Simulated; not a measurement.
# Decaying states in the gap of LiAgBrF

Aim: relax a made-up compound, LiAgBrF, and see how good a tunnel barrier it would be. It is built by putting Br for part of the F in the LiAgF2 structure of space group R-3m, with the volume rescaled by atomic radii. The parent structure comes from the Materials Project.

Program: an electronic-structure code. Level of theory: r2SCAN DFT, plane waves, PAW files, in the first sound run; inputs show where later runs differ. Results are calculated unless marked as measured.

The structure was built from a prototype and need not be the compound's stable phase.

## (1) The structure

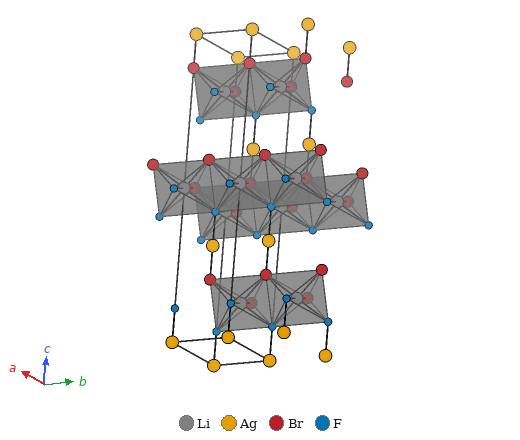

Start, viewed from a free direction; lithium grey, silver orange, bromine red, fluorine blue. 1×2×1 cells are drawn. This picture shows the conventional cell, with its axes. Some periodic images of atoms are drawn too.

Structure file:

```cif
data_structure
_symmetry_space_group_name_H-M 'R3m:H'
_symmetry_Int_Tables_number 160
_cell_length_a 3.3122
_cell_length_b 3.3122
_cell_length_c 20.5235
_cell_angle_alpha 90.000
_cell_angle_beta 90.000
_cell_angle_gamma 120.000
_cell_volume 194.99
loop_
_atom_site_label
_atom_site_type_symbol
_atom_site_symmetry_multiplicity
_atom_site_Wyckoff_symbol
_atom_site_fract_x
_atom_site_fract_y
_atom_site_fract_z
_atom_site_occupancy
Li1 Li 3 a 0.33333 0.66667 0.16667 1
Ag1 Ag 3 a 0.00000 0.00000 0.00000 1
Br1 Br 3 a 0.66667 0.33333 0.22316 1
F1 F 3 a 0.00000 0.00000 0.11017 1
```

## (2) Relaxing the new crystal

The substituted atoms don't fit the parent's cell, so cell and atoms relax together. A small smearing keeps the run stable in case the gap closes on the way.

Input file input.yaml:

```yaml
crystal:
  lattice:
    - [1.6560812276, 0.9561389426, 6.8411774517]
    - [-1.6560812276, 0.9561389426, 6.8411774517]
    - [0.0, -1.9122778851, 6.8411774517]
  atoms:
    - { symbol: Li, position: [0.5, 0.5, 0.5] }
    - { symbol: Ag, position: [0.0, 0.0, 0.0] }
    - { symbol: Br, position: [0.11017, 0.11017, 0.11017] }
    - { symbol: F, position: [0.88983, 0.88983, 0.88983] }
kpoints:
  mp_grid: { grid: [8, 8, 8] }
scf:
  occupations: { method: gaussian, width: 0.03 }
hamiltonian:
  xc: r2scan
output:
  forces: true
  stress: true
relax:
  f_tol: 0.02
  max_steps: 60
  cell: {}
```

Launch:

```bash
dft run input.yaml --threads 2 --pin off --max-ram 4096MiB --backend cpu --events-out ev --progress --plain --runs-dir out
```

Numbers of over 12 decimals in the logs are rounded to 6 here.

Log:

```text
basis.fft_grid_basis auto: the FFT boxes are laid along the combinations [[1, 0, -1], [0, 1, -1], [0, 0, 1]] of the cell's own vectors, 3.312, 3.312 and 7.103 Å long. The dense box has 25×25×54 points. Along the cell's own vectors, as sized, it would have 54×54×54, 4.67 times as many. Of the 6 symmetry operations that the crystal satisfies within crystal.symmetry.tolerance (time reversal apart; of a slab, those that  [...]
Engine: dft, x86_64-unknown-linux-gnu
Pseudopotentials: kind: paw
Pseudopotential: Li, paw, valence charge 3, recommended cutoff 500 eV (meta_gga), Li.paw
Pseudopotential: Ag, paw, valence charge 19, recommended cutoff 500 eV (meta_gga), Ag.paw
Pseudopotential: Br, paw, valence charge 7, recommended cutoff 500 eV (meta_gga), Br.paw
Pseudopotential: F, paw, valence charge 7, recommended cutoff 500 eV (meta_gga), F.paw
Functional definition: r2SCAN
  parameter k0 = 0.174
  parameter k1 = 0.065
  parameter a1 = 4.9479
  exchange = r2scan_x(k0 = k0, k1 = k1, a1 = a1)
  correlation = r2scan_c
Crystal: 4 atoms, lattice volume = 64.996 Å³
Basis set: ecut = 500 eV, 1645 PW (Γ), FFT grids on a1−a3, a2−a3, a3, exchange–correlation on 100×100×216 points (64 copies of the dense FFT grid, shifted against one another)
Bands: 22, of which v1, the nominal top of the filled ones, is band 18 counted from 1 (17 counted from 0)
Symmetry: 6 space group operations
Space group: R3m (ITA 160), of the structure as read, at distance tolerance 4.0e-5 Å
k-points: 65 of 512 (time reversal used)
Non-local potential: Li, projectors of the file, l = 0: 3, l = 1: 2, l = 2: 1
Non-local potential: Ag, projectors of the file, l = 0: 3, l = 1: 2, l = 2: 2, l = 3: 1
Non-local potential: Br, projectors of the file, l = 0: 2, l = 1: 2, l = 2: 2
Non-local potential: F, projectors of the file, l = 0: 2, l = 1: 2, l = 2: 1
PAW form: soft (Blöchl's): semilocal exchange-correlation on the pseudo side does not see the compensation charge
PAW frozen core: Ag, regenerated for the run's functional (the file was generated under x = pbe(κ = 0.804, μ = 0.219515), c = pbe(β = 0.066725))
PAW frozen core: Br, regenerated for the run's functional (the file was generated under x = pbe(κ = 0.804, μ = 0.219515), c = pbe(β = 0.066725))
PAW frozen core: F, regenerated for the run's functional (the file was generated under x = pbe(κ = 0.804, μ = 0.219515), c = pbe(β = 0.066725))
PAW one-centre angular grid: Li, 302 points (default); XC on 327 of its mesh's 2665 points in the sphere
PAW one-centre angular grid: Ag, 590 points (default); XC on 160 Gauss nodes
PAW one-centre angular grid: Br, 302 points (default); XC on 160 Gauss nodes
PAW one-centre angular grid: F, 302 points (default); XC on 160 Gauss nodes
Initial density: superposition of atomic densities (neutral atoms: chi_scale 0, normalization atom), corrected by the library's trained network
Initial wavefunctions: pseudopotential atomic-orbital guess
Functional: x = r2scan, c = r2scan; τ floored in thin density (d = 2e-4 eV/Å³)
SCF iter   1: F=—  HF=-11413.489217 eV  |F-HF|=—  |Δ(HF+E_count)|=         —  Δρ=8.47e-3  dr2=4.69e-2  dr2_τ=4.58e-2  ethr=1.77e-3  ⟨swp⟩=6.8  Hψ=7216  notcnv=0
preconditioner: auto → none  [insulator: Δε(μ)=1.497 eV  Ē_g=12.967 eV  σ=0.030 eV  W_gap=1.00  n_scr=16 (ndim 8)  ℏωp=23.5 eV  f_vac=0.055  D(μ)=0.00/eV (n_scr^D=0)  ε∞_Penn≈4.3]
SCF iter   2: F=—  HF=-11413.541034 eV  |F-HF|=—  |Δ(HF+E_count)|=   5.18e-2  Δρ=5.29e-3  dr2=9.24e-3  dr2_τ=1.70e-3  ethr=1.30e-4  ⟨swp⟩=2.9  Hψ=3164  notcnv=0
SCF iter   3: F=—  HF=-11413.539599 eV  |F-HF|=—  |Δ(HF+E_count)|=   1.44e-3  Δρ=2.11e-3  dr2=1.66e-3  dr2_τ=1.74e-4  ethr=2.57e-5  ⟨swp⟩=2.0  Hψ=2535  notcnv=0
SCF iter   4: F=—  HF=-11413.539713 eV  |F-HF|=—  |Δ(HF+E_count)|=   1.14e-4  Δρ=1.04e-3  dr2=5.48e-4  dr2_τ=4.75e-5  ethr=4.60e-6  ⟨swp⟩=2.1  Hψ=2381  notcnv=0
SCF iter   5: F=—  HF=-11413.539637 eV  |F-HF|=—  |Δ(HF+E_count)|=   7.62e-5  Δρ=2.01e-4  dr2=1.37e-5  dr2_τ=2.43e-6  ethr=1.52e-6  ⟨swp⟩=2.0  Hψ=2047  notcnv=0
SCF iter   6: F=—  HF=-11413.539625 eV  |F-HF|=—  |Δ(HF+E_count)|=   1.22e-5  Δρ=6.47e-5  dr2=1.43e-6  dr2_τ=2.20e-7  ethr=3.79e-8  ⟨swp⟩=2.0  Hψ=2194  notcnv=0
SCF iter   7: F=—  HF=-11413.539625 eV  |F-HF|=—  |Δ(HF+E_count)|=   3.90e-7  Δρ=1.85e-5  dr2=1.30e-7  dr2_τ=1.49e-8  ethr=3.97e-9  ⟨swp⟩=2.0  Hψ=2208  notcnv=0
SCF iter   8: F=-11413.539625 eV  HF=-11413.539625 eV  |F-HF|=2.61e-9  |Δ(HF+E_count)|=   6.37e-8  Δρ=3.93e-6  dr2=4.81e-9  dr2_τ=9.97e-10  ethr=2.78e-10  ⟨swp⟩=4.1  Hψ=4819  notcnv=0
SCF 1 converged in 8 iterations: F = -11413.539625 eV  dr2 = 4.81e-9
  greatest PAW one-centre occupation: 1.001 electrons in one spin orbital (limit 2), on the Ag atom at site 1 (counted from 0), in its partial waves of l = 1
relax step   1: F+E_penalty+E_count = -11413.53962546 eV  Δ(F+E_penalty+E_count) = +0.000e0 eV  max|allowed force component| = 3.685e0 eV/Å  Δτ_max = 0.0000 Å  P = +10.901 GPa  Ω = 64.996 Å³  (8 SCF iters, dr2 threshold 1.00e-7 eV, accepted)
Crystal: 4 atoms, lattice volume = 71.204 Å³
Basis set: ecut = 500 eV, 1789 PW (Γ), FFT grids on a1−a3, a2−a3, a3, exchange–correlation on 100×100×216 points (64 copies of the dense FFT grid, shifted against one another)
Initial density: handed on by an earlier stage of this run
Initial wavefunctions: those handed on with the density
iter 1 solved again at ethr=2.25e-3 eV; its pass at ethr=3.10e-3 eV (dr2=8.08e-1 eV) is discarded
SCF iter   1: F=—  HF=-11413.495851 eV  |F-HF|=—  |Δ(HF+E_count)|=         —  Δρ=3.03e-2  dr2=8.14e-1  dr2_τ=4.45e0  ethr=2.25e-3  ⟨swp⟩=1.0  Hψ=8523  notcnv=0
automatic band count: iteration 1 solves 21 bands in place of 22: the levels show a gap, and the empty bands left out lie too high to hold charge; the band table lists the bands solved (type scf.n_extra_bands for more)
preconditioner: auto → Resta (q_TF=auto, 2.435 Å⁻¹)  ε∞=5.5  [insulator: Δε(μ)=1.165 eV  Ē_g=10.178 eV  σ=0.030 eV  W_gap=1.00  n_scr=22 (ndim 8)  ℏωp=21.6 eV  f_vac=0.053  D(μ)=0.00/eV (n_scr^D=0)  ε∞_Penn≈5.5]
SCF iter   2: F=—  HF=-11414.357027 eV  |F-HF|=—  |Δ(HF+E_count)|=   8.61e-1  Δρ=1.17e-2  dr2=9.08e-2  dr2_τ=1.01e-2  ethr=2.25e-3  ⟨swp⟩=3.0  Hψ=2460  notcnv=0
SCF iter   3: F=—  HF=-11414.347490 eV  |F-HF|=—  |Δ(HF+E_count)|=   9.54e-3  Δρ=4.26e-3  dr2=1.38e-2  dr2_τ=1.56e-3  ethr=2.52e-4  ⟨swp⟩=2.1  Hψ=2792  notcnv=0
SCF iter   4: F=—  HF=-11414.347848 eV  |F-HF|=—  |Δ(HF+E_count)|=   3.58e-4  Δρ=1.99e-3  dr2=2.94e-3  dr2_τ=1.09e-4  ethr=3.83e-5  ⟨swp⟩=2.3  Hψ=2275  notcnv=0
[...]
SCF iter   3: F=—  HF=-11414.487770 eV  |F-HF|=—  |Δ(HF+E_count)|=   1.02e-3  Δρ=2.31e-3  dr2=3.40e-3  dr2_τ=3.13e-4  ethr=3.93e-5  ⟨swp⟩=2.0  Hψ=2795  notcnv=0
SCF iter   4: F=—  HF=-11414.487516 eV  |F-HF|=—  |Δ(HF+E_count)|=   2.54e-4  Δρ=7.48e-4  dr2=5.36e-4  dr2_τ=2.17e-5  ethr=9.43e-6  ⟨swp⟩=2.0  Hψ=2159  notcnv=0
SCF iter   5: F=—  HF=-11414.487474 eV  |F-HF|=—  |Δ(HF+E_count)|=   4.23e-5  Δρ=2.34e-4  dr2=5.99e-5  dr2_τ=3.84e-6  ethr=1.49e-6  ⟨swp⟩=2.3  Hψ=2293  notcnv=0
SCF iter   6: F=—  HF=-11414.487470 eV  |F-HF|=—  |Δ(HF+E_count)|=   4.06e-6  Δρ=8.42e-5  dr2=8.07e-6  dr2_τ=3.65e-7  ethr=1.66e-7  ⟨swp⟩=2.5  Hψ=2146  notcnv=0
SCF iter   7: F=—  HF=-11414.487471 eV  |F-HF|=—  |Δ(HF+E_count)|=   1.10e-6  Δρ=4.60e-5  dr2=1.27e-6  dr2_τ=7.76e-8  ethr=2.24e-8  ⟨swp⟩=2.0  Hψ=2271  notcnv=0
SCF iter   8: F=-11414.487471 eV  HF=-11414.487471 eV  |F-HF|=5.61e-9  |Δ(HF+E_count)|=   1.75e-7  Δρ=1.62e-5  dr2=1.86e-7  dr2_τ=1.44e-8  ethr=1.11e-9  ⟨swp⟩=5.0  Hψ=5731  notcnv=0
SCF 3 converged in 8 iterations: F = -11414.487471 eV  dr2 = 1.86e-7
relax step   3: F+E_penalty+E_count = -11414.48747095 eV  Δ(F+E_penalty+E_count) = -1.400e-1 eV  max|allowed force component| = 5.330e-1 eV/Å  Δτ_max = 0.0891 Å  P = +1.472 GPa  Ω = 74.776 Å³  energy of the carried Pulay correction = -3.424e-3 eV  (8 SCF iters, dr2 threshold 4.00e-7 eV, accepted)
[...]
relax step   4: F+E_penalty+E_count = -11414.52423367 eV  Δ(F+E_penalty+E_count) = -3.676e-2 eV  max|allowed force component| = 1.891e-1 eV/Å  Δτ_max = 0.0483 Å  P = -0.090 GPa  Ω = 77.444 Å³  energy of the carried Pulay correction = -4.277e-3 eV  (8 SCF iters, dr2 threshold 4.00e-7 eV, accepted)
[...]
relax step   5: F+E_penalty+E_count = -11414.53081223 eV  Δ(F+E_penalty+E_count) = -6.579e-3 eV  max|allowed force component| = 6.093e-2 eV/Å  Δτ_max = 0.0392 Å  P = -0.242 GPa  Ω = 77.524 Å³  energy of the carried Pulay correction = -4.302e-3 eV  (7 SCF iters, dr2 threshold 4.00e-7 eV, accepted)
[...]
relax step   6: F+E_penalty+E_count = -11414.53264855 eV  Δ(F+E_penalty+E_count) = -1.836e-3 eV  max|allowed force component| = 2.586e-2 eV/Å  Δτ_max = 0.0210 Å  P = +0.062 GPa  Ω = 76.558 Å³  energy of the carried Pulay correction = -3.997e-3 eV  (6 SCF iters, dr2 threshold 2.32e-7 eV, accepted)
[...]
relax step   7: F+E_penalty+E_count = -11414.53266260 eV  Δ(F+E_penalty+E_count) = -1.406e-5 eV  max|allowed force component| = 1.354e-2 eV/Å  Δτ_max = 0.0020 Å  P = -0.022 GPa  Ω = 76.680 Å³  energy of the carried Pulay correction = -4.036e-3 eV  (6 SCF iters, dr2 threshold 4.18e-8 eV, accepted)
[...]
relax step   8: F+E_penalty+E_count = -11414.53267590 eV  Δ(F+E_penalty+E_count) = -1.330e-5 eV  max|allowed force component| = 2.031e-3 eV/Å  Δτ_max = 0.0006 Å  P = -0.001 GPa  Ω = 76.668 Å³  energy of the carried Pulay correction = -4.032e-3 eV  (4 SCF iters, dr2 threshold 1.14e-8 eV, accepted)
Basis set: ecut = 500 eV, 1951 PW (Γ), FFT grids on a1−a3, a2−a3, a3, exchange–correlation on 108×108×216 points (64 copies of the dense FFT grid, shifted against one another)
Initial wavefunctions: pseudopotential atomic-orbital guess (no wavefunctions were taken with the density)
iter 1 solved again at ethr=3.92e-7 eV; its pass at ethr=3.10e-3 eV (dr2=1.41e-4 eV) is discarded
SCF iter   1: F=—  HF=-11414.535797 eV  |F-HF|=—  |Δ(HF+E_count)|=         —  Δρ=5.07e-4  dr2=1.59e-5  dr2_τ=8.61e-5  ethr=3.92e-7  ⟨swp⟩=3.5  Hψ=10557  notcnv=0
preconditioner: auto → Resta (q_TF=auto, 2.405 Å⁻¹)  ε∞=4.7  [insulator: Δε(μ)=1.168 eV  Ē_g=10.770 eV  σ=0.030 eV  W_gap=1.00  n_scr=22 (ndim 8)  ℏωp=20.8 eV  f_vac=0.058  D(μ)=0.00/eV (n_scr^D=0)  ε∞_Penn≈4.7]
SCF iter   2: F=—  HF=-11414.536671 eV  |F-HF|=—  |Δ(HF+E_count)|=   8.74e-4  Δρ=2.55e-4  dr2=3.85e-6  dr2_τ=2.92e-5  ethr=4.41e-8  ⟨swp⟩=2.0  Hψ=2340  notcnv=0
SCF iter   3: F=—  HF=-11414.536791 eV  |F-HF|=—  |Δ(HF+E_count)|=   1.20e-4  Δρ=4.66e-5  dr2=3.74e-7  dr2_τ=6.38e-7  ethr=1.07e-8  ⟨swp⟩=2.0  Hψ=2340  notcnv=0
SCF iter   4: F=—  HF=-11414.536797 eV  |F-HF|=—  |Δ(HF+E_count)|=   6.61e-6  Δρ=5.08e-6  dr2=1.02e-8  dr2_τ=3.79e-9  ethr=1.04e-9  ⟨swp⟩=2.0  Hψ=2466  notcnv=0
SCF iter   5: F=—  HF=-11414.536797 eV  |F-HF|=—  |Δ(HF+E_count)|=   3.32e-9  Δρ=2.26e-6  dr2=2.80e-9  dr2_τ=7.37e-10  ethr=2.82e-11  ⟨swp⟩=2.0  Hψ=2275  notcnv=0
SCF iter   6: F=—  HF=-11414.536797 eV  |F-HF|=—  |Δ(HF+E_count)|=  8.40e-10  Δρ=5.75e-7  dr2=3.48e-10  dr2_τ=1.92e-11  ethr=7.79e-12  ⟨swp⟩=2.0  Hψ=2210  notcnv=0
SCF iter   7: F=-11414.536797 eV  HF=-11414.536797 eV  |F-HF|=3.64e-12  |Δ(HF+E_count)|=  4.00e-11  Δρ=1.49e-7  dr2=3.57e-11  dr2_τ=2.90e-12  ethr=1.00e-12  ⟨swp⟩=3.8  Hψ=5801  notcnv=0
SCF 9 converged in 7 iterations: F = -11414.536797 eV  dr2 = 3.57e-11
relax step   9: F+E_penalty+E_count = -11414.53679716 eV  Δ(F+E_penalty+E_count) = -4.121e-3 eV  max|allowed force component| = 1.789e-3 eV/Å  Δτ_max = 0.0000 Å  P = +0.015 GPa  Ω = 76.668 Å³  stress off target by 2.26e-2 GPa  SCF on the basis re-selected at this cell (its energy is not comparable with the rows above)  (7 SCF iters)
basis re-selected at this cell: Δ(F+E_penalty+E_count) = -4.121e-3 eV, ΔP = +0.016 GPa vs the last step (what re-selecting the basis moved, of the pressure what is left beyond the Pulay correction that the steps carried, after the strain that the cell walked since its last selection, with what the two solves' SCF thresholds leave and, on support functions, any second-order correction that the steps lacked; it is no measure of the basis error at this ecutwfc). The dense FFT grid was sized anew with the basis: this SCF ran on 27×27×54 points, the steps before it on 25×25×54, so part of this shift can come from that change (see relax.cell in the input reference). [rest of the remark cut]
SCF converged after 7 iterations
Free energy (F): -11414.536797 eV
Harris-Foulkes:  -11414.536797 eV  (|F-HF|=3.64e-12)
Internal energy: -11414.536797 eV  (E = F + TS)
E sigma→0 (E₀):  -11414.536797 eV
Fermi energy:    5.522102 eV
--- Per-component energies (eV) ---
  E_band       = -592.855362
  E_kinetic    = 892.249743
  E_local      = -4704.793298  (includes V_loc(G=0)·N_el)
  E_nonlocal   = 193.195103
  E_hartree    = 2012.672355
  E_xc         = -518.110272
  E_vxc        = -507.723202  (∫ρ·V_xc dr)
  E_paw        = -6418.843002  (= ΣΔE_a)
  E_vpaw       = -525.536306  (= ΣTr[D̂ρ^β])
  E_aug_tail   = 0.001054  (compensation charges beyond the density's cutoff)
  E_vtau       = 34.406989  (kinetic-family band-sum trace: ∫τ·v_τ [+ j·A + Jᵃ·Aᵃ] dr)
  E_ewald      = -2870.209585
  E_core_change = -0.698896  (= ΣΔE_core)
  E_smearing   = -0.000000  (= −TS)
  E_closure    = 0.000000  (closes the sum)
  Σ components = -11414.536797   (vs F -11414.536797, Δ=0.00e0)
--- Forces (eV/Å), atoms counted from 1 ---
  atom   1  Li     0.00000000     0.00000000     0.00028204
  atom   2  Ag     0.00000000    -0.00000000    -0.00184888
  atom   3  Br    -0.00000000     0.00000000     0.00095063
  atom   4  F      0.00000000     0.00000000     0.00037835
  max |Σ_I F_I| component: 2.38e-4 eV/Å
--- Stress (GPa, compression-positive) ---
        0.022644       0.000000       0.000000
        0.000000       0.022644      -0.000000
        0.000000      -0.000000      -0.000044
  P = ⅓ Tr σ = 0.0151 GPa (0.151 kbar)
--- Relaxed structure (8 steps of the walk, 8 accepted, 1 SCFs on fresh bases) ---
  F+E_penalty+E_count = -11414.53679716 eV   max|allowed force component| = 1.789e-3 eV/Å   (the final SCF, on the basis selected at the relaxed cell)
  cell:  # Å, volume = 76.6676 Å³
    - [1.772530, 1.023371, 7.044241]
    - [-1.772530, 1.023371, 7.044241]
    - [0, -2.046741, 7.044241]
  atoms:
    - { symbol: Li, position: [0.516378, 0.516378, 0.516378] }
    - { symbol: Ag, position: [-0.010603, -0.010603, -0.010603] }
    - { symbol: Br, position: [0.103983, 0.103983, 0.103983] }
    - { symbol: F, position: [0.890242, 0.890242, 0.890242] }
```

It took 57 s on 2 threads of Intel Xeon Platinum 8488C (Sapphire Rapids), shared host; peak memory 0.64 GiB.

Relaxation path:

| step | energy less that of the first step (eV) | largest force component (eV/Å) | pressure (GPa) | volume (Å³) |
| --- | --- | --- | --- | --- |
| 1 | 0.0000 | 3.6847 | 10.90 | 65.00 |
| 2 | -0.8078 | 0.8862 | 3.71 | 71.20 |
| 3 | -0.9478 | 0.5330 | 1.47 | 74.78 |
| 4 | -0.9846 | 0.1891 | -0.09 | 77.44 |
| 5 | -0.9912 | 0.0609 | -0.24 | 77.52 |
| 6 | -0.9930 | 0.0259 | 0.06 | 76.56 |
| 7 | -0.9930 | 0.0135 | -0.02 | 76.68 |
| 8 | -0.9931 | 0.0020 | 0.00 | 76.67 |
| 9* | -0.9972 | 0.0018 | 0.02 | 76.67 |

Relaxation steps marked * repeat the geometry before them on a plane-wave basis chosen anew for their cell, so energy and pressure can jump there.

The run keeps the 6 symmetry operations that it works with, so distortions that break them were not tested.

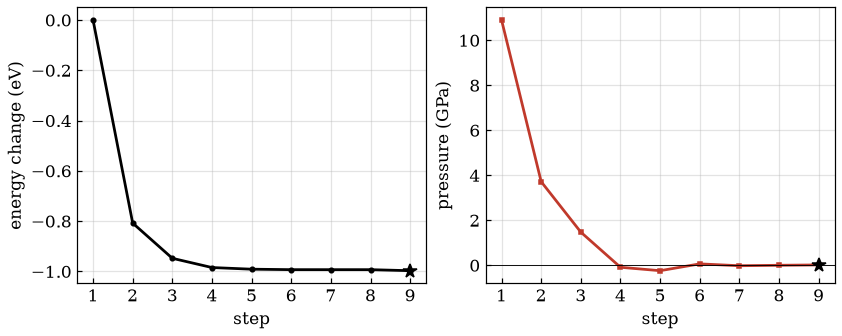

Energy and pressure along the relaxation. Stars mark steps on a basis chosen anew.

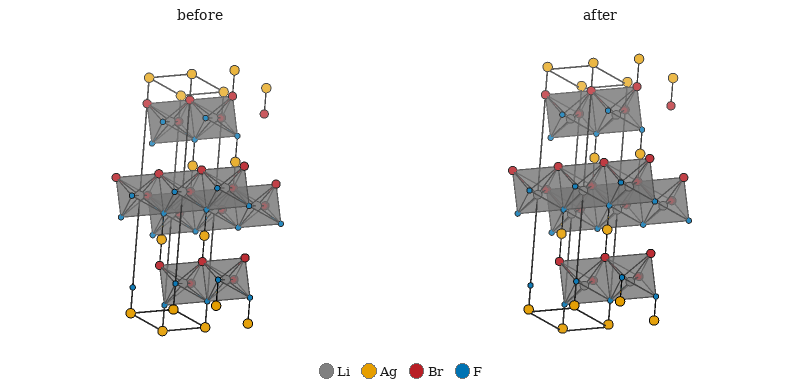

Before and after, at one scale.

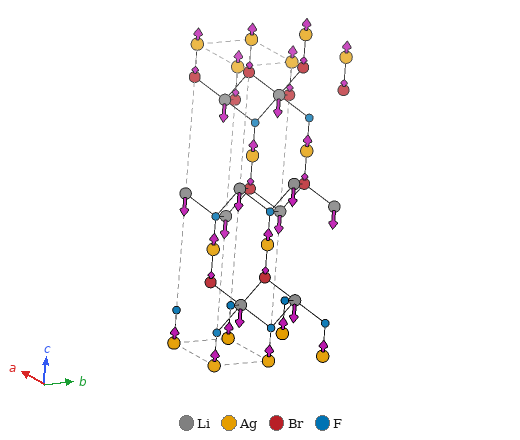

Displacements in the relaxation, exaggerated, measured against the changing cell; the longest in the cell stands for 0.35 Å. 1×2×1 conventional cells are drawn. Some periodic images of atoms are drawn too.

| conventional cell, symmetrised | before | after | change |
| --- | --- | --- | --- |
| a (Å) | 3.312 | 3.545 | +7.0 % |
| b (Å) | 3.312 | 3.545 | +7.0 % |
| c (Å) | 20.524 | 21.133 | +3.0 % |
| volume (Å³/atom) | 16.25 | 19.17 | +18.0 % |

The atoms that moved most (Å, as changes of fractional coordinates times the final cell):

| atom | dx | dy | dz | length |
| --- | --- | --- | --- | --- |
| Li1 | 0.000 | 0.000 | 0.346 | 0.346 |
| Ag2 | 0.000 | 0.000 | -0.224 | 0.224 |
| Br3 | 0.000 | 0.000 | -0.131 | 0.131 |
| F4 | 0.000 | 0.000 | 0.009 | 0.009 |

The relaxed structure:

```xyz
4
Lattice="1.7725 1.0234 7.0442 -1.7725 1.0234 7.0442 0.0000 -2.0467 7.0442" Properties=species:S:1:pos:R:3 pbc="T T T"
Li    0.0000    0.0000   10.9125
Ag    0.0000    0.0000   -0.2241
Br    0.0000    0.0000    2.1975
F     0.0000    0.0000   18.8132
```

Numbers from this step:

```yaml
free_energy: -11414.5368 eV
fermi_energy: 5.522 eV
pressure: 0.01508 GPa
```

The largest force component on a free atom ends at 0.0018 eV/Å.

(Continued in part 2 of 3.)

[Logs are printed without paths, hosts, clocks, repeated set-up lines and the standing remarks that a program may print on its own settings, such as how far it seeks lower states.]

[Hosts, paths, dates, database ids (printed as entryN), source tags and the programs' standing remarks are cut or masked in the printed files.]
